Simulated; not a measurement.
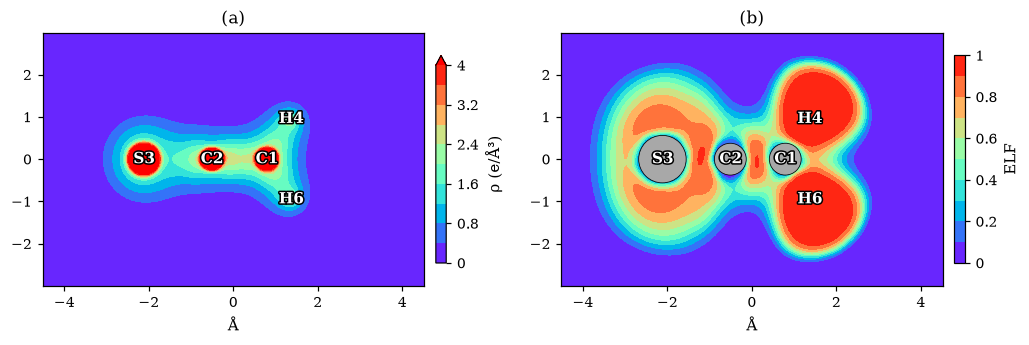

The picture shows: C$_{2}$H$_{3}$S (SMILES C=C=[SH+]) (charge +1). (a) total electron density; (b) ELF on the plane of atoms C2, C1 and H6. Grey discs cover the atomic cores in the ELF map.

Geometry: BLYP-D3(BJ)/def2-SVP.

Method: isolated molecule in a Gaussian basis; Kohn-Sham density functional theory, functional PBE0.

```yaml
atoms:
  - { symbol: C, position_ang: [0.3732, 0.6113, 0.8420] }
  - { symbol: C, position_ang: [0.3270, -0.4803, 0.1362] }
  - { symbol: S, position_ang: [0.1618, -1.9047, -0.6111] }
  - { symbol: H, position_ang: [1.1607, 0.7626, 1.6094] }
  - { symbol: H, position_ang: [0.9502, -1.6388, -1.7184] }
  - { symbol: H, position_ang: [-0.3637, 1.4261, 0.6837] }
```

> What do the fields say about this system?

Atoms in the plane: C, S and H.
C–C (1.30 Å): ρ is about 2.5 e/Å³ halfway; the ELF peaks at about 0.90 between the atoms (a multiple bond).
C–S (1.62 Å): ρ is about 1.7 e/Å³ halfway; the ELF peaks at about 0.90 between the atoms, as expected for localised, covalent bonding.
C–H (1.11 Å): the density is about 2 e/Å³ at the midpoint; the ELF climbs to about 1 towards the hydrogen, as it does in any bond to H: a covalent bond by its length.
The ELF also peaks beside S3, away from the bonds: lone-pair regions.

The run behind this (6 atoms in its input) needed 9 s on one thread of Intel Xeon at 2.5 GHz (Skylake/Cascade Lake). The command was `dft run input.yaml --threads 1 --pin off --max-ram 2610MiB --events-out events.jsonl --progress --plain --runs-dir runs`. The host was shared, so the time is rough. The program was a development build.
